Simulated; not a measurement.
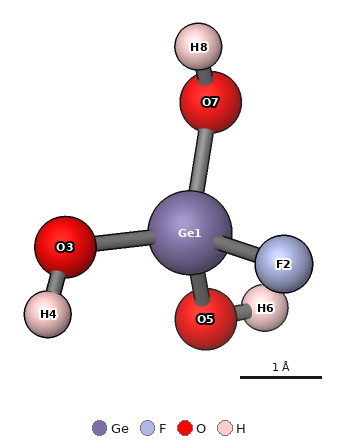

*The structure as given in the input (ball-and-stick view, seen at a tilt; atoms are numbered from 1 in the order of the input). Sticks mark near contacts.*

## Molecular dynamics, with input and output: GeH$_{3}$O$_{3}$F (part 1 of 2)

System: GeH$_{3}$O$_{3}$F.
Method: RHF/def2-SVP.

One setting was made poor on purpose. It belongs to a series of runs on one base structure; here: dynamics from the start. Figures and captions count atoms from 1; the log counts them from 0 in places.

**Input file**
```yaml
crystal:
  periodic: [false, false, false]
  atoms:
    - { symbol: Ge, position_ang: [-0.122917, -0.173832, -0.063] }
    - { symbol: F, position_ang: [0.043126, 0.037881, 1.627378] }
    - { symbol: O, position_ang: [1.415231, -0.652755, -0.676336] }
    - { symbol: H, position_ang: [2.156805, -0.089108, -0.513537] }
    - { symbol: O, position_ang: [-0.635216, 1.323151, -0.745304] }
    - { symbol: H, position_ang: [-1.536307, 1.58235, -0.623069] }
    - { symbol: O, position_ang: [-1.306465, -1.394899, -0.345376] }
    - { symbol: H, position_ang: [-1.106857, -2.281289, -0.083855] }
basis:
  gaussian: { orbitals: def2-SVP }
hamiltonian:
  xc: hf
md:
  timestep: 4.0
  n_steps: 40
  ensemble: nvt_langevin
  temperature: 400.0
  initial_velocities: maxwell_boltzmann
  seed: 962839
  friction: 0.02
```

Run on 1 thread of Intel Xeon @ 2.50GHz (Skylake/Cascade Lake), 32 GiB of memory available, shared host.

Launch command:
```bash
dft run input.yaml --threads 1 --pin off --max-ram 2048MiB --backend cpu --events-out ev --progress --plain --runs-dir out
```

**What the program printed**
```
Engine: dft, x86_64-unknown-linux-gnu
Functional definition: HF
  exchange = exact_x
  correlation = 0
1056 factors; integrals over basis functions are off by at most 2.8e-4 eV
mean field evaluation 1: about -65322.5287 eV, gradient 5.4e1 eV
mean field evaluation 2: about -65322.5853 eV, gradient 5.4e1 eV
mean field evaluation 4: about -65327.4581 eV, gradient 2.9e0 eV
mean field evaluation 8: about -65327.4865 eV, gradient 8.5e-5 eV
mean field -65327.48648689 eV, -2400.7408478324 hartree, gradient 1.3e-5 eV, S^2 0.000000; 0 other end points of the search recorded, 0 dependent functions left out
the calculation of the forces begins
reference -65327.48648689 eV, -2400.7408478324 hartree; 34, 34 occupied and 69, 69 virtual orbitals, 1056 factors
md step     0: t =     0.00 fs  T =   350.0 K  F+E_penalty+E_count = -65327.48648689 eV  E_kin = 0.361928 eV  (33 SCF iters)
these checks for a lower state are left out or cut short: starts, cluster_reference, orbital_swaps, neighbouring_geometries, increment
1056 factors; integrals over basis functions are off by at most 3.0e-4 eV
mean field evaluation 16: about -65327.1901 eV, gradient 3.6e-3 eV
mean field -65327.19005114 eV, -2400.7299540196 hartree, gradient 4.5e-5 eV, S^2 0.000000; 0 other end points of the search recorded, 0 dependent functions left out
[... from here on the field's lines of each further geometry are left out, up to the last ...]
md step     1: t =     4.00 fs  T =   922.8 K  F+E_penalty+E_count = -65327.19005114 eV  E_kin = 0.954239 eV  (32 SCF iters)
md step     2: t =     8.00 fs  T =  1275.9 K  F+E_penalty+E_count = -65320.87475057 eV  E_kin = 1.319399 eV  (50 SCF iters)
md step     3: t =    12.00 fs  T = 10235408.9 K  F+E_penalty+E_count = -65226.07612271 eV  E_kin = 10584.231518 eV  (50 SCF iters)
md step     4: t =    16.00 fs  T = 35372284.8 K  F+E_penalty+E_count = -65306.13367479 eV  E_kin = 36577.771994 eV  (148 SCF iters)
md step     5: t =    20.00 fs  T = 165898160.5 K  F+E_penalty+E_count = -65026.90070239 eV  E_kin = 171551.968361 eV  (228 SCF iters)
md step     6: t =    24.00 fs  T = 485820058.0 K  F+E_penalty+E_count = -65290.55749749 eV  E_kin = 502376.801386 eV  (865 SCF iters)
md step     7: t =    28.00 fs  T = 413984827.9 K  F+E_penalty+E_count = -65290.23942166 eV  E_kin = 428093.427276 eV  (491 SCF iters)
md step     8: t =    32.00 fs  T = 352819730.6 K  F+E_penalty+E_count = -65289.99886491 eV  E_kin = 364843.824022 eV  (519 SCF iters)
md step     9: t =    36.00 fs  T = 300646812.4 K  F+E_penalty+E_count = -65289.85839311 eV  E_kin = 310892.853173 eV  (385 SCF iters)
md step    10: t =    40.00 fs  T = 256253386.3 K  F+E_penalty+E_count = -65289.77473568 eV  E_kin = 264986.499539 eV  (491 SCF iters)
md step    11: t =    44.00 fs  T = 218399449.2 K  F+E_penalty+E_count = -65289.76501265 eV  E_kin = 225842.500614 eV  (503 SCF iters)
md step    12: t =    48.00 fs  T = 186069049.5 K  F+E_penalty+E_count = -65289.84168235 eV  E_kin = 192410.281087 eV  (507 SCF iters)
md step    13: t =    52.00 fs  T = 158507918.0 K  F+E_penalty+E_count = -65289.93338111 eV  E_kin = 163909.866465 eV  (555 SCF iters)
md step    14: t =    56.00 fs  T = 135043769.7 K  F+E_penalty+E_count = -65290.03421818 eV  E_kin = 139646.060227 eV  (491 SCF iters)
md step    15: t =    60.00 fs  T = 115135374.4 K  F+E_penalty+E_count = -65290.12319462 eV  E_kin = 119059.186989 eV  (438 SCF iters)
md step    16: t =    64.00 fs  T = 98120050.4 K  F+E_penalty+E_count = -65290.17308703 eV  E_kin = 101463.980886 eV  (427 SCF iters)
md step    17: t =    68.00 fs  T = 83585272.2 K  F+E_penalty+E_count = -65290.18623408 eV  E_kin = 86433.857587 eV  (416 SCF iters)
md step    18: t =    72.00 fs  T = 71253015.3 K  F+E_penalty+E_count = -65290.14432932 eV  E_kin = 73681.317493 eV  (321 SCF iters)
md step    19: t =    76.00 fs  T = 60709538.6 K  F+E_penalty+E_count = -65290.01525144 eV  E_kin = 62778.519202 eV  (320 SCF iters)
md step    20: t =    80.00 fs  T = 51733169.2 K  F+E_penalty+E_count = -65289.86864480 eV  E_kin = 53496.235168 eV  (322 SCF iters)
md step    21: t =    84.00 fs  T = 44130811.7 K  F+E_penalty+E_count = -65289.79123109 eV  E_kin = 45634.789420 eV  (327 SCF iters)
md step    22: t =    88.00 fs  T = 37593361.7 K  F+E_penalty+E_count = -65289.77829542 eV  E_kin = 38874.543150 eV  (336 SCF iters)
md step    23: t =    92.00 fs  T = 32066096.2 K  F+E_penalty+E_count = -65289.74785409 eV  E_kin = 33158.908526 eV  (331 SCF iters)
md step    24: t =    96.00 fs  T = 27346278.2 K  F+E_penalty+E_count = -65289.70063502 eV  E_kin = 28278.239120 eV  (351 SCF iters)
md step    25: t =   100.00 fs  T = 23297521.1 K  F+E_penalty+E_count = -65289.69097155 eV  E_kin = 24091.500457 eV  (332 SCF iters)
md step    26: t =   104.00 fs  T = 19842386.6 K  F+E_penalty+E_count = -65289.73767113 eV  E_kin = 20518.615011 eV  (330 SCF iters)
md step    27: t =   108.00 fs  T = 16907133.0 K  F+E_penalty+E_count = -65289.83033841 eV  E_kin = 17483.327897 eV  (409 SCF iters)
md step    28: t =   112.00 fs  T = 14400756.5 K  F+E_penalty+E_count = -65289.95366303 eV  E_kin = 14891.534179 eV  (321 SCF iters)
md step    29: t =   116.00 fs  T = 12289167.5 K  F+E_penalty+E_count = -65290.04908695 eV  E_kin = 12707.982253 eV  (328 SCF iters)
md step    30: t =   120.00 fs  T = 10462620.1 K  F+E_penalty+E_count = -65290.09103678 eV  E_kin = 10819.186108 eV  (330 SCF iters)
md step    31: t =   124.00 fs  T = 8915886.1 K  F+E_penalty+E_count = -65290.10887735 eV  E_kin = 9219.739404 eV  (327 SCF iters)
md step    32: t =   128.00 fs  T = 7598224.4 K  F+E_penalty+E_count = -65290.14942294 eV  E_kin = 7857.171838 eV  (314 SCF iters)
md step    33: t =   132.00 fs  T = 6471142.7 K  F+E_penalty+E_count = -65290.19518330 eV  E_kin = 6691.679145 eV  (451 SCF iters)
md step    34: t =   136.00 fs  T = 5530575.2 K  F+E_penalty+E_count = -65290.20062130 eV  E_kin = 5719.057190 eV  (363 SCF iters)
md step    35: t =   140.00 fs  T = 4710332.0 K  F+E_penalty+E_count = -65290.17529532 eV  E_kin = 4870.860120 eV  (401 SCF iters)
md step    36: t =   144.00 fs  T = 4015504.1 K  F+E_penalty+E_count = -65290.14809055 eV  E_kin = 4152.352474 eV  (319 SCF iters)
md step    37: t =   148.00 fs  T = 3418074.1 K  F+E_penalty+E_count = -65290.13123242 eV  E_kin = 3534.561987 eV  (334 SCF iters)
md step    38: t =   152.00 fs  T = 2916465.8 K  F+E_penalty+E_count = -65290.12372295 eV  E_kin = 3015.858968 eV  (460 SCF iters)
md step    39: t =   156.00 fs  T = 2484781.2 K  F+E_penalty+E_count = -65290.11023972 eV  E_kin = 2569.462471 eV  (490 SCF iters)
the calculation of the forces begins
reference -65290.06953726 eV, -2399.3658002957 hartree; 34, 34 occupied and 69, 69 virtual orbitals, 1025 factors
1025 factors; integrals over basis functions are off by at most 6.1e-4 eV
mean field evaluation 1664: about -65290.0695 eV, gradient 2.2e-6 eV
mean field evaluation 1696: about -65290.0695 eV, gradient 1.2e-2 eV
mean field evaluation 1728: about -65283.2666 eV, gradient 1.2e1 eV
mean field evaluation 1760: about -65278.9713 eV, gradient 2.0e1 eV
mean field evaluation 1792: about -65278.2660 eV, gradient 4.9e1 eV
mean field evaluation 1824: about -65277.8717 eV, gradient 3.9e0 eV
mean field evaluation 1856: about -65277.6748 eV, gradient 8.6e0 eV
mean field evaluation 1888: about -65287.1801 eV, gradient 2.1e1 eV
mean field evaluation 1920: about -65277.5764 eV, gradient 5.6e1 eV
mean field -65290.06953726 eV, -2399.3658002957 hartree, gradient 2.2e-6 eV, S^2 0.000000; 3 other end points of the search recorded, 0 dependent functions left out
the calculation of the forces begins
reference -65290.06953726 eV, -2399.3658002957 hartree; 34, 34 occupied and 69, 69 virtual orbitals, 1025 factors
md step    40: t =   160.00 fs  T = 2115751.9 K  F+E_penalty+E_count = -65290.06953726 eV  E_kin = 2187.856673 eV  (528 SCF iters)
```

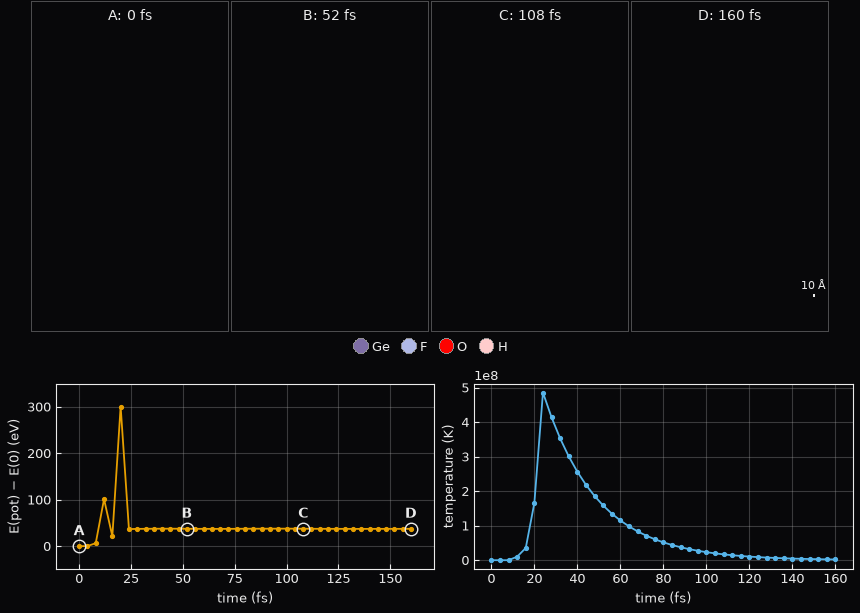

*Frames of the molecular dynamics (ball-and-stick, seen at a tilt) above the curves, on which the letters mark them.*

The trajectory kept here has 41 frames over 160 fs. The temperature starts at 350 K, ranges from 350 to 485820058 K and averages 16106954 K over the second half. The potential energy ends 37.417 eV above its first value. After an unweighted best fit of the last frame on the first, the root-mean-square displacement is 1648.85 Å, and H6 has moved furthest (4200.50 Å).

```
Total energy: -65290.06953726 eV, -2399.3658002957 hartree
Atom 0 at    -0.045837    -0.250307    -0.381772 Å, force    -0.361877    -0.592751    -2.021019 eV/Å
Atom 1 at     0.635818     0.267038     1.058981 Å, force     0.194786     0.420759     1.488277 eV/Å
Atom 2 at    -1.552469    -0.692183    -0.799647 Å, force     0.168231     0.172735     0.533477 eV/Å
Atom 3 at    50.394874    32.470378    31.747420 Å, force    -0.001140    -0.000743    -0.000735 eV/Å
Atom 4 at  -235.887096    -5.673803   180.589977 Å, force     0.000000    -0.000000    -0.000000 eV/Å
Atom 5 at  3733.219176   112.443664 -2873.967689 Å, force    -0.000000    -0.000000     0.000000 eV/Å
Atom 6 at    -5.366923    72.301964   -38.532403 Å, force    -0.000000    -0.000000     0.000000 eV/Å
Atom 7 at    54.989344 -1169.167709   611.638910 Å, force     0.000000     0.000000    -0.000000 eV/Å
Dipole moment:     0.549839     0.113343    -0.028035 e Å
```

**Trajectory as extended XYZ (Å, eV, eV/Å), 25 of the 41 frames kept, from step=0 to step=40**
```
8
Properties=species:S:1:pos:R:3:forces:R:3 step=0 time_fs=0.0 energy=-65327.48649 temperature=350.0
Ge   -0.1229   -0.1738   -0.0630   -0.0051  -0.0043  -0.0053
F     0.0431    0.0379    1.6274   -0.0014   0.0010   0.0045
O     1.4152   -0.6528   -0.6763    0.0039   0.0035   0.0036
H     2.1568   -0.0891   -0.5135   -0.0020  -0.0015  -0.0045
O    -0.6352    1.3232   -0.7453    0.0002  -0.0027   0.0001
H    -1.5363    1.5824   -0.6231    0.0013   0.0040   0.0009
O    -1.3065   -1.3949   -0.3454    0.0042   0.0018   0.0004
H    -1.1069   -2.2813   -0.0839   -0.0011  -0.0018   0.0003
8
Properties=species:S:1:pos:R:3:forces:R:3 step=2 time_fs=8.0 energy=-65320.87475 temperature=1275.9
Ge   -0.1187   -0.1827   -0.0713   -0.4304   1.9721   2.2987
F     0.0435    0.0778    1.6661   -0.1934  -0.1346  -1.2914
O     1.3465   -0.6255   -0.7108    7.5314   1.1707   0.2142
H     2.8733    0.1442   -0.2386   -5.2624  -2.2870  -1.3335
O    -0.6398    1.3135   -0.7863    3.2878  -1.9060  -1.4130
H    -1.3556    1.6282   -0.3671   -3.6446   1.9305   1.8061
O    -1.2679   -1.3813   -0.3342   -1.7181  -7.5021   1.6994
H    -1.2730   -2.4965    0.0280    0.4298   6.7563  -1.9804
8
Properties=species:S:1:pos:R:3:forces:R:3 step=3 time_fs=12.0 energy=-65226.07612 temperature=10235408.9
Ge   -0.1215   -0.1807   -0.0674   -1.1106   0.5859   1.4191
F     0.0542    0.0893    1.6631   -0.3091  -0.3166  -1.3844
O     1.3669   -0.6182   -0.7320    6.5154   1.5706   1.1191
H     2.8028    0.1102   -0.2062   -5.5157  -2.4541  -1.6987
O    -0.6172    1.2989   -0.8230   -5.1817   2.7879   3.6690
H    -1.7691    1.9428   -0.0060    5.0038  -2.9370  -3.4870
O    -1.2733   -1.4444   -0.3221  -31.5833 648.5292 -337.0912
H    -1.2595   -1.7213   -0.1778   32.1812 -647.7659 337.4541
8
Properties=species:S:1:pos:R:3:forces:R:3 step=5 time_fs=20.0 energy=-65026.90070 temperature=165898160.5
Ge   -0.1283   -0.1729   -0.0529    3.8633   2.1182  -1.7548
F     0.0738    0.0975    1.6247   -1.0514  -0.3237  -0.7403
O     1.2126   -0.7579   -0.9309   -3.1393   0.2371   1.5495
H     5.9575    2.4343    2.3973   -0.0001  -0.0003   0.0000
O    -0.7084    1.3400   -0.8067  -2068.1279 -65.4976 1594.7120
H    -0.5634    1.3442   -0.9181  2068.4554  63.4661 -1593.7664
O    -1.8434   10.0290   -6.3124    0.0000  -0.0001   0.0001
H     7.8592 -183.7554   94.9845    0.0000   0.0001  -0.0001
8
Properties=species:S:1:pos:R:3:forces:R:3 step=7 time_fs=28.0 energy=-65290.23942 temperature=413984827.9
Ge   -0.1105   -0.1583   -0.0596    0.4368  -1.1779  -3.8093
F     0.0627    0.1041    1.5865    0.6210  -0.1129   1.4438
O     0.7299   -1.0387   -1.2362   -1.0385   1.3013   2.3765
H    13.1110    7.1993    7.2900   -0.0194  -0.0105  -0.0110
O   -37.7077    0.2350   27.6771    0.0000   0.0000   0.0000
H   586.7645   18.5473 -453.5344    0.0000   0.0000   0.0000
O    -2.3202   19.8341  -11.4083    0.0000   0.0000   0.0000
H    15.6494 -338.8788  176.0851    0.0000   0.0000   0.0000
8
Properties=species:S:1:pos:R:3:forces:R:3 step=8 time_fs=32.0 energy=-65289.99887 temperature=352819730.6
Ge   -0.0999   -0.1533   -0.0808    0.2613  -1.2904  -3.9134
F     0.0616    0.1031    1.5840    0.5595  -0.3910   0.9162
O     0.4998   -1.1536   -1.3377   -0.8087   1.6883   3.0044
H    16.2685    9.2855    9.4488   -0.0122  -0.0068  -0.0072
O   -54.1013   -0.2565   40.3000    0.0000   0.0000   0.0000
H   847.0082   26.1988 -654.1139    0.0000   0.0000   0.0000
O    -2.5451   24.1816  -13.6639    0.0000   0.0000   0.0000
H    19.0893 -407.5954  212.0634    0.0000   0.0000   0.0000
```

Time and hardware: the run behind this (8 atoms in its input) needed 21 min on one thread of Intel Xeon Platinum 8259CL (Skylake/Cascade Lake). The machine was shared, and the program was a development build.
